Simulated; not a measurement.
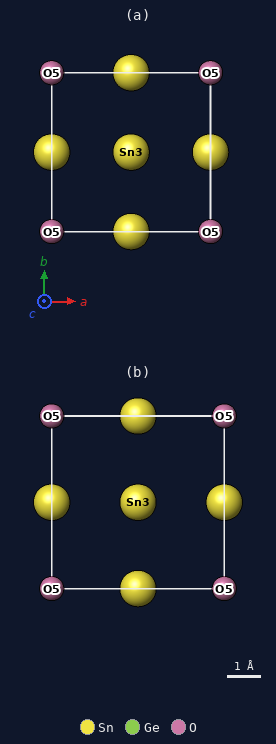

The structure of a crystal of Sn₃GeO (a generated structure, set up in Pm-3m) (coarse preliminary run) before (top) and after (bottom) a relaxation, at one scale.

Style: ball-and-stick. Shown: the cell of the calculation, along the c axis.

Theory: DFT PBE, scalar-relativistic, plane waves, PAW. (plane-wave cutoff 420 eV; k-point mesh 4 × 4 × 4; occupations gaussian; smearing width 0.1 eV; no spin polarisation; cell and atoms relaxed; force threshold 0.04 eV/Å; at most 70 steps)

### Summarise the run.

The energy falls by 1.265 eV per cell of the calculation in 4 accepted moves (6 points after the start). All forces vanish by symmetry, so only the cell relaxes. The pressure goes from 14.18 to 0.10 GPa. The SCF was repeated twice at an unchanged geometry on a basis and grid sized afresh for the cell, which shifted the energy by 70.4 meV per cell of the calculation at most. No atom moves by more than 0.005 Å relative to the cell. The drawn cell changes as follows: a = b = c 4.932 → 5.358 Å (+8.7 %); the volume changes by +28.3 %. Among the contacts that change: Ge–Sn 2.466 → 2.679 Å. The space group stays Pm-3m (No. 221). Cost: 50 s on 1 thread of Intel(R) Xeon(R) Processor @ 2.50GHz (Skylake/Cascade Lake) (shared host), peak memory 0.44 GiB.

Limits of the set-up: without a dispersion correction the spacing of layers or molecules that only dispersion holds together is unreliable.
